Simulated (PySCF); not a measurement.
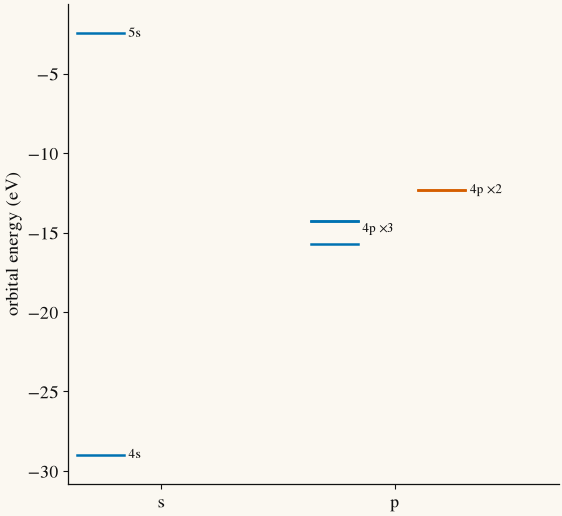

**Figure 1.** Orbital energies of the mean field, from the top down to −29.0 eV, by angular momentum, α spin at the left of each column and β at the right; ×n counts the orbitals under one label. Empty levels that the record names by l alone aren't drawn. The highest filled orbital is 5s α at −2.47 eV, the lowest empty one s β at −22.8 eV.

**Run report: Br, atomic calculation**

- system: Br, configuration 1s2 2s2 2p6 3s2 3p6 3d10 4s1 4p5 5s1, multiplicity 4.
- method: unrestricted PBE0, aug-cc-pVQZ-DK, spin-free X2C-1e, Gaussian nucleus (PySCF)

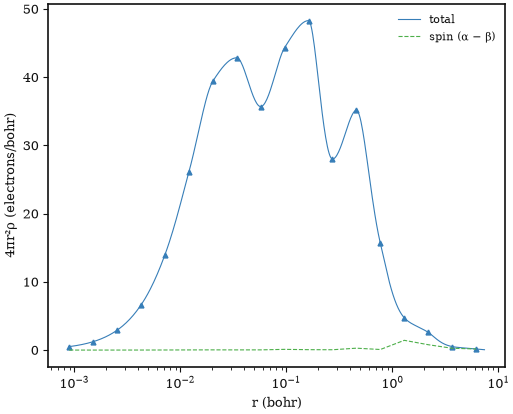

**Figure 2.** Spherically averaged radial density 4πr²ρ of the mean field and its spin part; markers are the stored points, which are sparse, and the line is a monotone interpolation between them. The largest stored value is 48.3 electrons/bohr at r = 0.16 bohr. Root-mean-square radii of the shells: 3s 0.590, 3p 0.609, 3d 0.654, 4s 1.73, 4p 2.12, 5s 5.06 bohr.

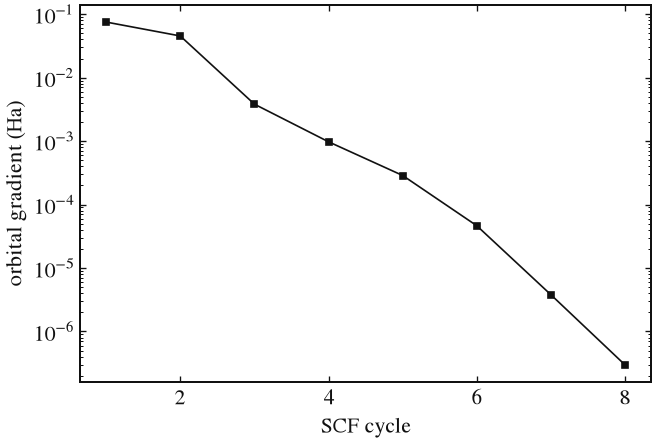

**Figure 3.** Convergence: orbital gradient against the SCF cycle. The residual falls at every step. It goes from 0.075 to 3.0×10⁻⁷ in 8 steps.

Input and output of the run follow.

## The input
```python
from pyscf import gto, scf, dft, mp, cc
import basis_set_exchange as bse
mol = gto.M(atom="Br 0 0 0", charge=0, spin=3, symmetry="D2h",
            basis=gto.basis.parse(bse.get_basis("aug-cc-pVQZ-DK", elements=["Br"], fmt="nwchem")),
            nucmod="G")
mf = dft.UKS(mol, xc="PBE0").sfx2c1e()
mf.irrep_nelec = {'Ag': (7, 5), 'B1g': (1, 1), 'B2g': (1, 1), 'B3g': (1, 1), 'B1u': (3, 3), 'B2u': (3, 3), 'B3u': (3, 2)}
mf.kernel()
```

The script is an equivalent of what the driver set up; the driver started from orbitals of its own, so the log can be shorter than this script's would be, and it computed the properties (radii, ⟨L²⟩, response) afterwards. It held the occupations shell by shell, which the script's counts by irreducible representation don't always enforce.

## Output (extracts)
```
damping factor = 0
level_shift factor = 0
DIIS = <class 'pyscf.scf.diis.CDIIS'>
diis_start_cycle = 1
diis_space = 10
diis_damp = 0
SCF conv_tol = 1e-09
SCF conv_tol_grad = None
number electrons alpha = 19  beta = 16
XC functionals = PBE0
    C. Adamo and V. Barone.,  J. Chem. Phys. 110, 6158 (1999)
    M. Ernzerhof and G. E. Scuseria.,  J. Chem. Phys. 110, 5029 (1999)
cycle= 1 E= -2605.15085690916  delta_E= -0.00997  |g|= 0.0752  |ddm|= 0.862
cycle= 2 E= -2605.15137155014  delta_E= -0.000515  |g|= 0.0454  |ddm|= 0.261
cycle= 3 E= -2605.15159215417  delta_E= -0.000221  |g|= 0.00382  |ddm|= 0.109
cycle= 4 E= -2605.15160516569  delta_E= -1.3e-05  |g|= 0.000975  |ddm|= 0.0353
cycle= 5 E= -2605.15160884603  delta_E= -3.68e-06  |g|= 0.000287  |ddm|= 0.0135
cycle= 6 E= -2605.15160974164  delta_E= -8.96e-07  |g|= 4.63e-05  |ddm|= 0.00882
cycle= 7 E= -2605.15160976129  delta_E= -1.96e-08  |g|= 3.78e-06  |ddm|= 0.00127
cycle= 8 E= -2605.15160976135  delta_E= -6.14e-11  |g|= 2.96e-07  |ddm|= 7.8e-05
converged SCF energy = -2605.15160976135  <S^2> = 3.7537075  2S+1 = 4.0018533
```

## Key numbers

- outcome: converged
- total energy: −2605.1516 hartree
- ⟨S²⟩: 3.754
- ⟨L²⟩: 2.06
- SCF iterations: 8
- hardware: 1 CPU thread, shared host
- CPU time: 34 s (integrals apart)

## Notes

The driver held the occupations shell by shell, and empty s levels lie below the filled 4p. This is not the ground configuration of the species. Caveats: unstable response matrix: no polarizability.
